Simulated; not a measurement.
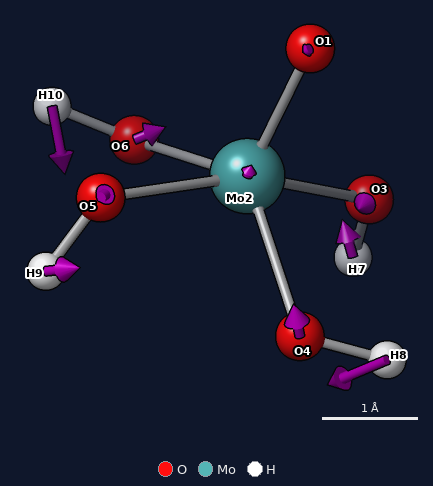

This is a relaxation of MoH$_{4}$O$_{5}$. The starting structure is drawn; purple arrows show the displacements, 10 times their true length. The two geometries are superimposed by the best rigid fit.

A ball-and-stick model, seen from a free direction.

The start comes from PBE-D4/def2-SVP.

All numbers below come from RKS PBE0-D4/def2-TZVP. Settings: force threshold 0.005 eV/Å; at most 150 steps.

### Which element moves most?

Hydrogen: up to 0.089 Å, against 0.042 Å for oxygen.

### Describe the change and its energy.

The energy falls by 1.74 kcal/mol in 5 accepted moves (6 points after the start). The largest force component goes from 1.5 to 0.0047 eV/Å. The line search rejected the trial step at point 3 of the run, counted from 0. The largest move after the best rigid fit is that of H8, 0.089 Å. Largest moves by element: H 0.089 Å, O 0.042 Å, Mo 0.015 Å. Near-neighbour distances that change, for instance: O1–Mo2 1.685 → 1.660 Å, Mo2–O3 1.902 → 1.880 Å, Mo2–O6 1.934 → 1.916 Å, Mo2–O4 1.928 → 1.910 Å. The run took 12 s on 4 threads of AMD EPYC 9R45 96-Core, on a shared host.
